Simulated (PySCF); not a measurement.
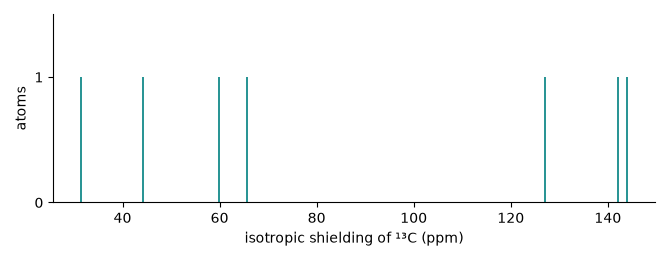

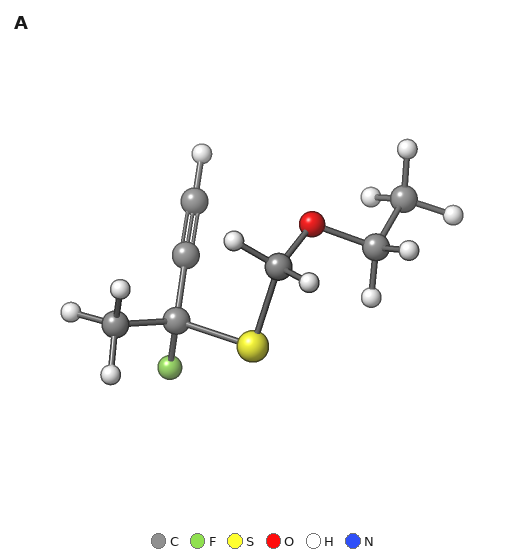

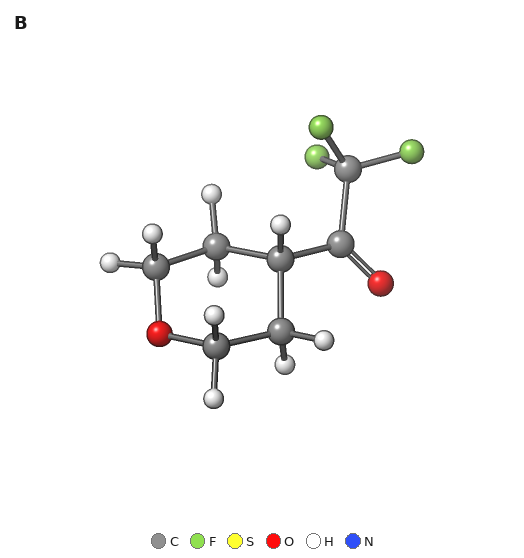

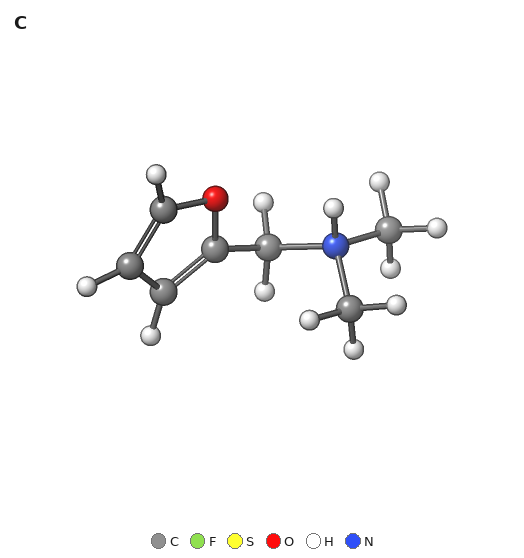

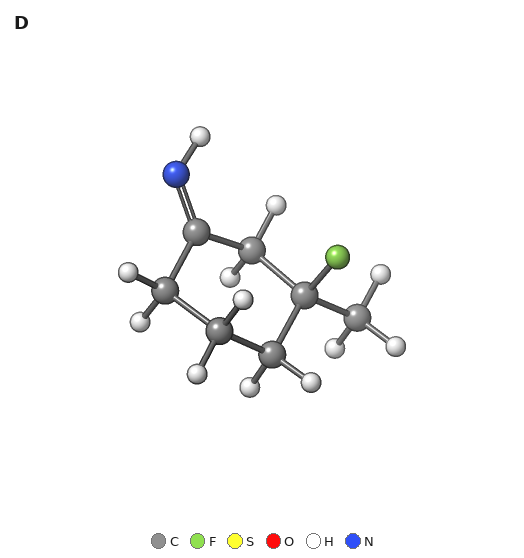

The sticks are computed shieldings of one of the molecules, for one fixed geometry (GFN2-xTB) with near-equal lines merged to their mean. Low shielding means a high chemical shift. Method: GIAO PBE0/pcSseg-1 NMR shielding, non-relativistic, gas phase (PySCF 2.14.0).

> Which molecule gives this pattern?

C, `C[NH+](C)Cc1ccco1`. Its 7 C atoms give lines at 31.3, 44.3, 59.9, 65.6, 127.0, 142.2, 144.0 ppm.

Run times: 4 timed runs behind this (PBE0/pcSseg-1 NMR shielding; inputs of 21 atoms) needed 42 to 66 s of wall time each, on one thread (processor not recorded).
